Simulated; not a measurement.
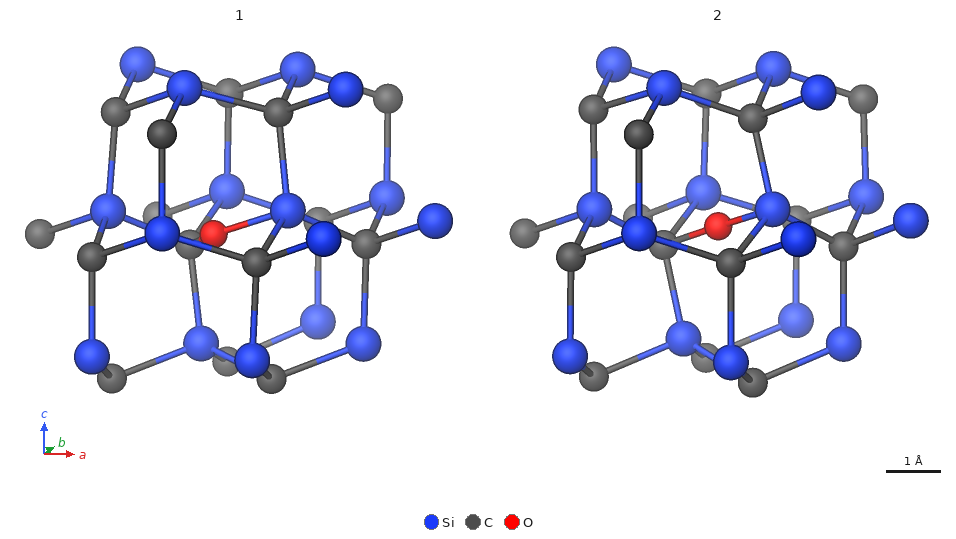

Two geometries of a defect cell of composition Si128C128O (cell charge +1), drawn at one scale. One is the start of a relaxation, the other its converged end. Style: ball-and-stick. Shown: the atoms within 4.2 Å of the atom that moves most (axes of the cell of the calculation (origin shifted)), slightly off an axis.

Method: DFT, PBEsol, PAW, plane waves. Set-up: plane-wave cutoff 420 eV; k-point mesh 1 × 1 × 1; mesh shifted by (0.25, 0.25, 0.25); collinear spin; atoms relaxed in a fixed cell; force threshold 0.03 eV/Å; at most 80 steps.

> Which geometry has the lower energy?

Structure 1 is the relaxed one. The energy falls by 6.679 eV per cell of the calculation in 11 geometry steps. The largest force component goes from 7.5 to 0.013 eV/Å. The largest move is that of the O atom, 0.61 Å roughly along [−1 −1 0]. Largest moves by element: O 0.61 Å, C 0.21 Å, Si 0.19 Å. The cell doesn't change. Some distances before and after: O–Si 2.389 → 2.822 Å, O–Si 1.467 → 1.606 Å, C–Si 1.745 → 1.871 Å, C–Si 1.749 → 1.849 Å. Among the angles between lasting bonds that change: Si–O–C 178.8° → 134.5°, Si–C–O 93.9° → 120.4°, C–Si–O 94.1° → 113.6°. The program noted that the starting moments weren't kept.

Limits of the set-up: the cell is charged, on a uniform background, and energies carry no finite-size correction.

The PBEsol relaxation behind this (257 atoms in its input) took 51 s of wall time on one NVIDIA GB200 GPU, with 8 threads of Arm Neoverse V2. The command was `dft run in.yaml --threads 8 --pin off --max-ram 118750MiB --runs-dir r --events-out ev --progress --plain --backend cuda --devices 0, --max-vram 170GiB`. The host was shared, and the program was a development build.
